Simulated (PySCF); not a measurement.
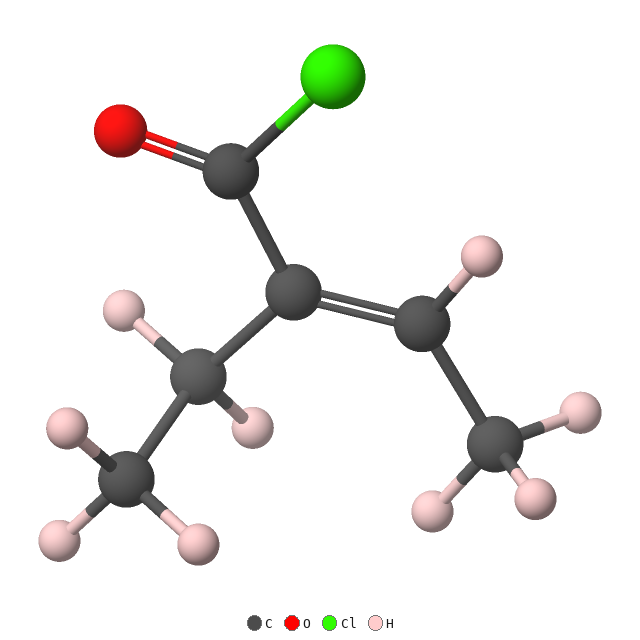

Computed geometry: GFN2-xTB optimisation. No frequency run is at hand to confirm it as a minimum. Properties computed with PBE0/def2-SVPD, gas phase (PySCF 2.14.0). Excitations: vertical, linear response.

Predict the main results.

The species is C₆H₉ClO (`C/C=C(\CC)C(=O)Cl`).
- dipole moment: 4.23 D
- HOMO energy (Kohn–Sham orbital): −7.95 eV
- LUMO energy (Kohn–Sham orbital): −1.97 eV
- HOMO–LUMO gap: 5.98 eV
- mean static polarisability: 91.8 bohr³
- lowest vertical singlet excitation: 4.50 eV
- its oscillator strength: 0.000
- brightest of the 6 lowest singlets: 5.38 eV
- its oscillator strength: 0.23

Time and hardware: the TDDFT PBE0/def2-SVPD run behind this (17 atoms in its input) needed 46 s on one thread of Arm Neoverse V2, with a peak memory of 1 GiB. The host was shared with other jobs.
